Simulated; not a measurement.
Single-point calculation, with input and output: YPb$_{3}$ (part 1 of 2)

System: YPb$_{3}$ (Pm-3m, 4 atoms in the cell).
Method: DFT, PBE, plane waves, PAW, spin-orbit coupling.

The structure was built on a prototype by a generator; it need not be a known phase.

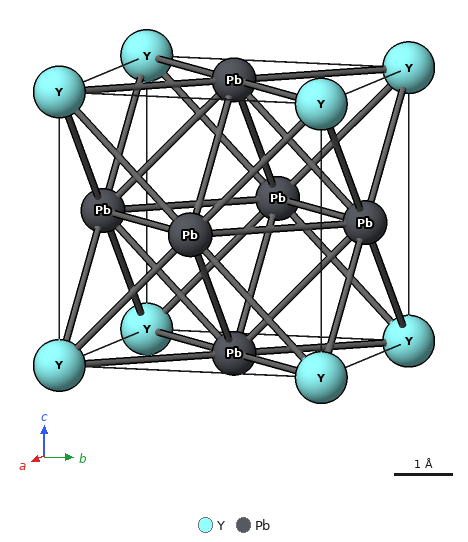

Fig. 1: The input geometry (ball-and-stick view of the cell of the calculation, seen slightly off an axis).

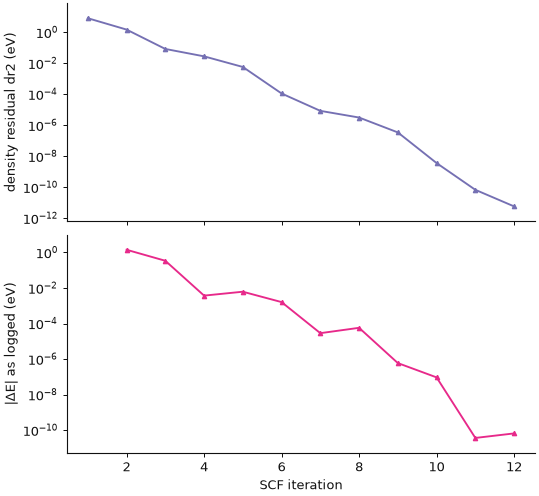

Fig. 2: Convergence of the self-consistent field: density residual dr2 and size of the energy change against the SCF iteration. The residual falls at every step.

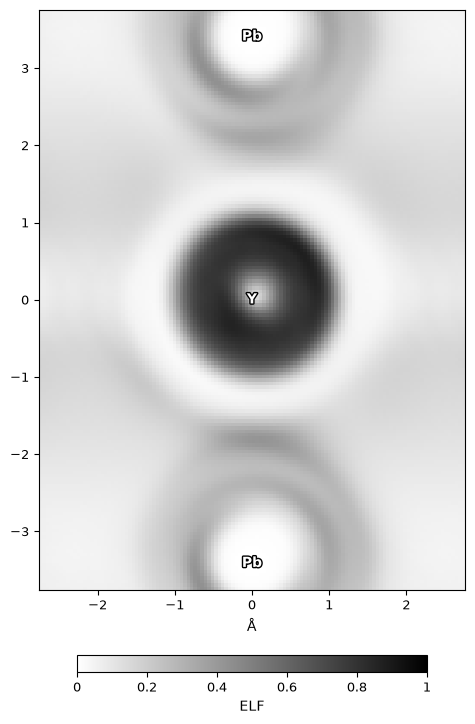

Fig. 3: ELF on the (101) plane of the conventional cell. Atoms in the plane: Y and Pb. Y–Pb (3.41 Å): the ELF is about 0.30 at the midpoint and 0.10 at its lowest between the atoms, as expected for ionic bonding with no shared pair. The strong features right at Y lie inside the PAW spheres (semicore, d or f shells) and say nothing about bonding. The fields are those of the smooth PAW valence density.

The input and output of the run follow.

## Input
```yaml
crystal:
  lattice:
    - [4.8229972806, 0.0, 0.0]
    - [0.0, 4.8229972806, 0.0]
    - [0.0, 0.0, 4.8229972806]
  atoms:
    - { symbol: "Y", position: [0.0, 0.0, 0.0] }
    - { symbol: Pb, position: [0.0, 0.5, 0.5] }
    - { symbol: Pb, position: [0.5, 0.5, 0.0] }
    - { symbol: Pb, position: [0.5, 0.0, 0.5] }
basis:
  ecutwfc: 420
  ecutrho_ratio: 4
kpoints:
  mp_grid: { grid: [6, 6, 6] }
hamiltonian:
  xc: pbe
scf:
  occupations: { method: gaussian, width: 0.05 }
output:
  forces: true
  stress: true
  write_density: true
  write_potential: true
  elf: true
  volumetric_format: npy
magnetization:
  noncollinear: true
  spin_orbit: true
accuracy: high
```

Launched with:
```bash
dft run input.yaml --threads 8 --pin off --max-ram 15360MiB --backend cpu --events-out ev --progress --plain --runs-dir out
```

## What the program printed
```
Engine: dft, aarch64-unknown-linux-gnu
Pseudopotentials: kind: paw_fr
Pseudopotential: Y, paw_fr, valence charge 11, recommended cutoff 420 eV (normal), Y.paw#standard-fr
Pseudopotential: Pb, paw_fr, valence charge 14, recommended cutoff 420 eV (normal), Pb.paw#standard-fr
Functional definition: PBE
  parameter kappa = 0.804
  parameter beta = 0.06672455060314922
  exchange = pbe_x(kappa = kappa, mu = beta*pi^2/3)
  correlation = pbe_c(beta = beta)
non-collinear run that drives no moment, with spin-orbit: no starting moment large enough to seed its density (crystal.atoms[].spin), no starting occupations that ask for one, no magnetisation constraint and no magnetic field, so the semilocal B_xc is pinned to zero
Crystal: 4 atoms, lattice volume = 112.189 Å³
Basis set: ecut = 420 eV, 2109 PW (Γ), exchange–correlation on 80×80×80 points (8 copies of the dense FFT grid, shifted against one another)
Bands: 64, of which v1, the nominal top of the filled ones, is band 53 counted from 1 (52 counted from 0)
Symmetry: 48 space group operations + 48 with time reversal
Magnetic group: BNS 221.93 (UNI 1595), of the structure as read, at distance tolerance 4.8e-5 Å
k-points: 20 of 216
Projection manifold: j_resolved (fully-relativistic pseudo-atomic orbitals)
Non-local potential: Y, projectors of the file, l = 0: 3, l = 1: 4, l = 2: 4, l = 3: 2
Non-local potential: Pb, projectors of the file, l = 0: 2, l = 1: 4, l = 2: 4, l = 3: 4
PAW form: soft (Blöchl's): semilocal exchange-correlation on the pseudo side does not see the compensation charge
PAW one-centre angular grid: Y, 590 points (default); XC on 64 Gauss nodes
PAW one-centre angular grid: Pb, 590 points (default); XC on 96 Gauss nodes
Initial density: superposition of atomic densities (chi_scale 0.1, normalization cell, long waves kept (reshape's long-wave potential 0.00 eV rms))
Initial wavefunctions: pseudopotential atomic-orbital guess
Functional: x = pbe(κ = 0.804, μ = 0.2195149727645171), c = pbe(β = 0.06672455060314922)
SCF iter   1: F=—  HF=-39687.726813 eV  |F-HF|=—  |Δ(HF+E_count)|=         —  Δρ=4.51e-2  dr2=8.06e0  dr2_m=0.00e0 (ungated)  ethr=3.10e-3  |M|=0.00e0 ∫|m|=0.00e0 μB  |m|>n=0.0e0 m-floor=0.0e0 τ_xc=0.0e0  β_m=0.30  ⟨swp⟩=7.4  Hψ=3051  notcnv=0
preconditioner: auto → Resta (q_TF=auto, 2.408 Å⁻¹)  ε∞=4.4  [insulator: Δε(μ)=0.068 eV  Ē_g=12.784 eV  σ=0.050 eV  W_gap=0.52  n_scr=26 (ndim 8)  ℏωp=23.5 eV  f_vac=0.000  D(μ)=4.04/eV (n_scr^D=26)  ε∞_Penn≈4.4]
spin=Noncollinear: Resta preconditioning applied to the charge; magnetization (m_x, m_y, m_z) channels mix plain (no charge-response kernel on spin).
SCF iter   2: F=—  HF=-39686.310535 eV  |F-HF|=—  |Δ(HF+E_count)|=    1.42e0  Δρ=2.05e-2  dr2=1.49e0  dr2_m=0.00e0 (ungated)  ethr=3.10e-3  |M|=0.00e0 ∫|m|=0.00e0 μB  |m|>n=0.0e0 m-floor=0.0e0 τ_xc=0.0e0  β_m=0.41  ⟨swp⟩=3.6  Hψ=1247  notcnv=0  defer=86
preconditioner: auto → Kerker (q_TF=auto, 2.408 Å⁻¹)  [metal: Δε(μ)=0.033 eV  Ē_g=14.590 eV  σ=0.050 eV  W_gap=0.36  n_scr=26 (ndim 8)  ℏωp=24.5 eV  f_vac=0.000  D(μ)=5.17/eV (n_scr^D=32)]
spin=Noncollinear: Kerker preconditioning applied to the charge; magnetization (m_x, m_y, m_z) channels mix plain (no charge-response kernel on spin).
SCF iter   3: F=—  HF=-39685.969117 eV  |F-HF|=—  |Δ(HF+E_count)|=   3.41e-1  Δρ=7.21e-3  dr2=8.37e-2  dr2_m=0.00e0 (ungated)  ethr=2.81e-3  |M|=0.00e0 ∫|m|=0.00e0 μB  |m|>n=0.0e0 m-floor=0.0e0 τ_xc=0.0e0  β_m=0.67  ⟨swp⟩=3.2  Hψ=908  notcnv=0  defer=86
SCF iter   4: F=—  HF=-39685.972846 eV  |F-HF|=—  |Δ(HF+E_count)|=   3.73e-3  Δρ=3.06e-3  dr2=2.79e-2  dr2_m=0.00e0 (ungated)  ethr=1.58e-4  |M|=0.00e0 ∫|m|=0.00e0 μB  |m|>n=0.0e0 m-floor=0.0e0 τ_xc=0.0e0  β_m=0.71  ⟨swp⟩=3.8  Hψ=1264  notcnv=0  defer=86
SCF iter   5: F=—  HF=-39685.966662 eV  |F-HF|=—  |Δ(HF+E_count)|=   6.18e-3  Δρ=1.34e-3  dr2=5.76e-3  dr2_m=0.00e0 (ungated)  ethr=5.27e-5  |M|=0.00e0 ∫|m|=0.00e0 μB  |m|>n=0.0e0 m-floor=0.0e0 τ_xc=0.0e0  β_m=0.86  ⟨swp⟩=2.0  Hψ=726  notcnv=0  defer=86
SCF iter   6: F=—  HF=-39685.965049 eV  |F-HF|=—  |Δ(HF+E_count)|=   1.61e-3  Δρ=2.27e-4  dr2=1.12e-4  dr2_m=0.00e0 (ungated)  ethr=1.09e-5  |M|=0.00e0 ∫|m|=0.00e0 μB  |m|>n=0.0e0 m-floor=0.0e0 τ_xc=0.0e0  β_m=0.93  ⟨swp⟩=2.0  Hψ=987  notcnv=0  defer=86
SCF iter   7: F=—  HF=-39685.965020 eV  |F-HF|=—  |Δ(HF+E_count)|=   2.87e-5  Δρ=6.32e-5  dr2=8.47e-6  dr2_m=0.00e0 (ungated)  ethr=2.12e-7  |M|=0.00e0 ∫|m|=0.00e0 μB  |m|>n=0.0e0 m-floor=0.0e0 τ_xc=0.0e0  β_m=0.96  ⟨swp⟩=2.0  Hψ=1101  notcnv=0  defer=86
SCF iter   8: F=—  HF=-39685.965078 eV  |F-HF|=—  |Δ(HF+E_count)|=   5.75e-5  Δρ=2.96e-5  dr2=3.14e-6  dr2_m=0.00e0 (ungated)  ethr=1.60e-8  |M|=0.00e0 ∫|m|=0.00e0 μB  |m|>n=0.0e0 m-floor=0.0e0 τ_xc=0.0e0  β_m=0.98  ⟨swp⟩=2.0  Hψ=1160  notcnv=0  defer=86
SCF iter   9: F=—  HF=-39685.965077 eV  |F-HF|=—  |Δ(HF+E_count)|=   5.95e-7  Δρ=1.02e-5  dr2=3.44e-7  dr2_m=0.00e0 (ungated)  ethr=5.93e-9  |M|=0.00e0 ∫|m|=0.00e0 μB  |m|>n=0.0e0 m-floor=0.0e0 τ_xc=0.0e0  β_m=0.98  ⟨swp⟩=1.9  Hψ=675  notcnv=0  defer=86
iter 10 met the thresholds in force, and the SCF goes on for the forces or the stress (scf.convergence.dr2_threshold)
SCF iter  10: F=-39685.965077 eV  HF=-39685.965077 eV  |F-HF|=1.46e-9  |Δ(HF+E_count)|=   9.32e-8  Δρ=1.49e-6  dr2=3.62e-9  dr2_m=0.00e0 (ungated)  ethr=1.89e-10  |M|=0.00e0 ∫|m|=0.00e0 μB  |m|>n=0.0e0 m-floor=0.0e0 τ_xc=0.0e0  β_m=0.99  ⟨swp⟩=18.7  Hψ=4926  notcnv=0
SCF iter  11: F=—  HF=-39685.965077 eV  |F-HF|=—  |Δ(HF+E_count)|=  3.64e-11  Δρ=2.47e-7  dr2=6.79e-11  dr2_m=0.00e0 (ungated)  ethr=6.83e-12  |M|=0.00e0 ∫|m|=0.00e0 μB  |m|>n=0.0e0 m-floor=0.0e0 τ_xc=0.0e0  β_m=0.99  ⟨swp⟩=2.0  Hψ=975  notcnv=0
SCF iter  12: F=-39685.965077 eV  HF=-39685.965077 eV  |F-HF|=2.91e-11  |Δ(HF+E_count)|=  6.55e-11  Δρ=7.27e-8  dr2=5.78e-12  dr2_m=0.00e0 (ungated)  ethr=1.00e-12  |M|=0.00e0 ∫|m|=0.00e0 μB  |m|>n=0.0e0 m-floor=0.0e0 τ_xc=0.0e0  ⟨swp⟩=6.0  Hψ=2622  notcnv=0
SCF 1 converged in 12 iterations: F = -39685.965077 eV  dr2 = 5.78e-12
  greatest PAW one-centre occupation: 0.993 electrons in one spin orbital (limit 2), on the Y atom at site 0 (counted from 0), in its partial waves of l = 0
SCF converged after 12 iterations
Magnetization: |M| = 0.0000 μB,  M = (+0.0000, +0.0000, +0.0000) μB
Absolute magnetization: 0.0000 μB (∫|m|)
  site 0: m = (+0.0000, +0.0000, +0.0000) μB, |m| = 0.0000 μB  (R = 1.41 Å)
  site 1: m = (+0.0000, +0.0000, +0.0000) μB, |m| = 0.0000 μB  (R = 1.41 Å)
  site 2: m = (+0.0000, +0.0000, +0.0000) μB, |m| = 0.0000 μB  (R = 1.41 Å)
  site 3: m = (+0.0000, +0.0000, +0.0000) μB, |m| = 0.0000 μB  (R = 1.41 Å)
Free energy (F): -39685.965077 eV
Harris-Foulkes:  -39685.965077 eV  (|F-HF|=2.91e-11)
Internal energy: -39685.961199 eV  (E = F + TS)
E sigma→0 (E₀):  -39685.963138 eV
Entropy (-TS):   -0.003878 eV (-0.970 meV/atom)
Fermi energy:    11.934783 eV
--- Per-component energies (eV) ---
  E_band       = -161.285653
  E_kinetic    = 1180.611598
  E_local      = -3493.958354  (includes V_loc(G=0)·N_el)
  E_nonlocal   = 1101.027885
  E_hartree    = 1359.577403
  E_xc         = -836.849180
  E_vxc        = -598.948465  (∫ρ·V_xc dr)
  E_paw        = -34167.218419  (= ΣΔE_a)
  E_vpaw       = -1069.173121  (= ΣTr[D̂ρ^β])
  E_aug_tail   = 0.000147  (compensation charges beyond the density's cutoff)
  E_ewald      = -4829.152278
  E_smearing   = -0.003878  (= −TS)
  E_closure    = 0.000000  (closes the sum)
  Σ components = -39685.965077   (vs F -39685.965077, Δ=0.00e0)
--- Forces (eV/Å), atoms counted from 1 ---
  atom   1  Y     -0.00000000     0.00000000     0.00000000
  atom   2  Pb     0.00000000     0.00000000     0.00000000
  atom   3  Pb     0.00000000     0.00000000     0.00000000
  atom   4  Pb     0.00000000    -0.00000000     0.00000000
  max |Σ_I F_I| component: 1.90e-28 eV/Å
--- Stress (GPa, compression-positive) ---
        2.339860       0.000000       0.000000
       -0.000000       2.339860       0.000000
        0.000000       0.000000       2.339860
  P = ⅓ Tr σ = 2.3399 GPa (23.399 kbar)
--- Band table (eV; the first three rows and the last of 20) ---
  k-point 0: bands = ["-31.5617", "-31.5617", "-12.5349", "-12.5349", "-11.0937", "-11.0937", "-11.0937", "-11.0937", "-6.2318", "-6.2318", "-6.2318", "-6.2318", "-6.1835", "-6.1835", "-6.1555", "-6.1555", "-6.1475", "-6.1475", "-6.1475", "-6.1475", "-3.7429", "-3.7429", "-3.7388", "-3.7388", "-3.7388", "-3.7388", "-3.6548", "-3.6548", "-3.6330", "-3.6330", "-3.6330", "-3.6330", "-3.4697", "-3.4697", "-3.4093", "-3.4093", "-3.4093", "-3.4093", "0.6165", "0.6165", "5.4567", "5.4567", "5.4567", "5.4567", "8.9202", "8.9202", "8.9202", "8.9202", "9.5594", "9.5594", "13.4302", "13.4302", "13.4302", "13.4302", "13.4489", "13.4489", "13.4741", "13.4741", "13.4741", "13.4741", "13.7011", "13.7011", "13.7647", "13.7647"]
```

Cost: the run behind this (4 atoms in its input) took 13 s on 8 threads of Arm Neoverse N1, with a peak memory of 1.3 GiB. The host was shared with other jobs. The program was a development build.
